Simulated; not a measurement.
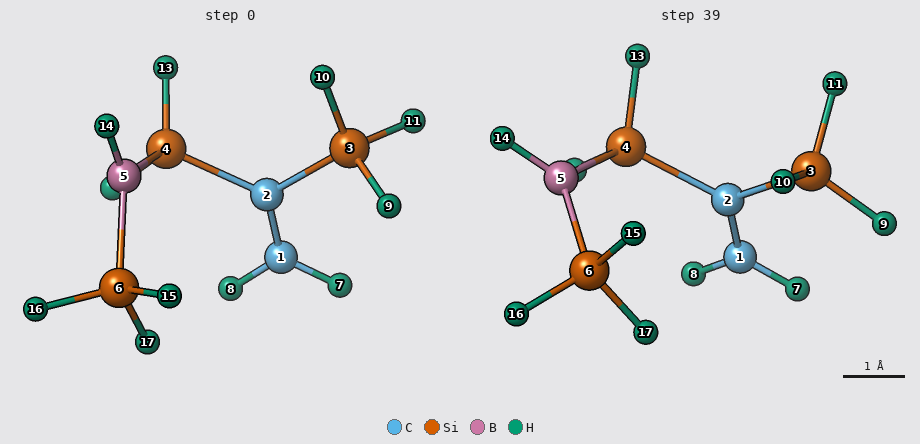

The structure of C₂H₁₁BSi₃ before (left) and after (right) a relaxation, at one scale.

The picture is a ball-and-stick view, seen at a tilt.

The run was meant to prepare an end point of a later path (torsion) calculation, from a guessed geometry; whether the relaxed structure still is that end point isn't judged here.

Computed with an electronic-structure code, RKS PBE-D4/6-31G.

The input:
```yaml
crystal:
  periodic: [false, false, false]
  atoms:
    - { symbol: C, position_ang: [-1.1149, -1.091, 1.4907] }
    - { symbol: C, position_ang: [0.005, -0.9296, 0.8489] }
    - { symbol: Si, position_ang: [1.5, -0.4653, 1.7735] }
    - { symbol: Si, position_ang: [0.1933, -1.1262, -0.9866] }
    - { symbol: B, position_ang: [0.3402, 0.5967, -1.8246] }
    - { symbol: Si, position_ang: [-0.9795, 2.0055, -1.489] }
    - { symbol: H, position_ang: [-1.2098, -0.8977, 2.5562] }
    - { symbol: H, position_ang: [-2.0297, -1.273, 0.9239] }
    - { symbol: H, position_ang: [1.3239, 0.8427, 2.4971] }
    - { symbol: H, position_ang: [2.6748, -0.3542, 0.8881] }
    - { symbol: H, position_ang: [1.8064, -1.4998, 2.8152] }
    - { symbol: H, position_ang: [-1.0957, -1.748, -1.4722] }
    - { symbol: H, position_ang: [1.2197, -1.9643, -1.3317] }
    - { symbol: H, position_ang: [1.2618, 0.8413, -2.4543] }
    - { symbol: H, position_ang: [-0.29794, 3.13253, -0.86543] }
    - { symbol: H, position_ang: [-1.5863, 2.43217, -2.75942] }
    - { symbol: H, position_ang: [-2.05138, 1.48533, -0.60176] }
basis:
  gaussian: { orbitals: "6-31G" }
hamiltonian:
  xc: pbe
  dispersion: d4
relax:
  f_tol: 0.015
  max_steps: 40
```

Run as
```bash
dft run input.yaml --threads 1 --pin off --max-ram 2048MiB --backend cpu --events-out ev --progress --plain --runs-dir out
```

Question: What changed between the two?

Answer: The relaxation stopped without meeting its thresholds, so the last structure isn't shown to be converged. It used up its limit of 40 steps. The energy falls by 0.913 eV in 36 accepted moves (39 points after the start). Largest force component: 2.9 eV/Å at the start, 0.076 eV/Å at the end. The line search rejected the trial steps at points 14, 30, 36 of the run, counted from 0. The forces were under the threshold at step 19 (counted from 0), but the run went on from there. H10 moves most after the best rigid fit: 1.94 Å. Largest moves by element: H 1.94 Å, B 0.48 Å, Si 0.47 Å, C 0.33 Å. Among the contacts that change: Si4–H13 1.369 → 1.523 Å, Si4–B5 1.922 → 2.027 Å, C2–Si3 1.818 → 1.912 Å, Si6–H15 1.457 → 1.531 Å. Bond angles that change, for instance: C2–Si4–B5 110.1° → 115.1°, B5–Si6–H17 109.7° → 114.7°, B5–Si6–H16 109.8° → 113.7°. Among other motions, groups turn about C2–Si3 by about 55°, Si4–B5 by about 45°, B5–Si6 by about 20°.

The PBE-D4/6-31G relaxation behind this (17 atoms in its input) lasted 99 s of wall time on one thread of AMD EPYC 9R45 (Zen 5), with a peak memory of 0.19 GiB. The host was shared, and the program was a development build.
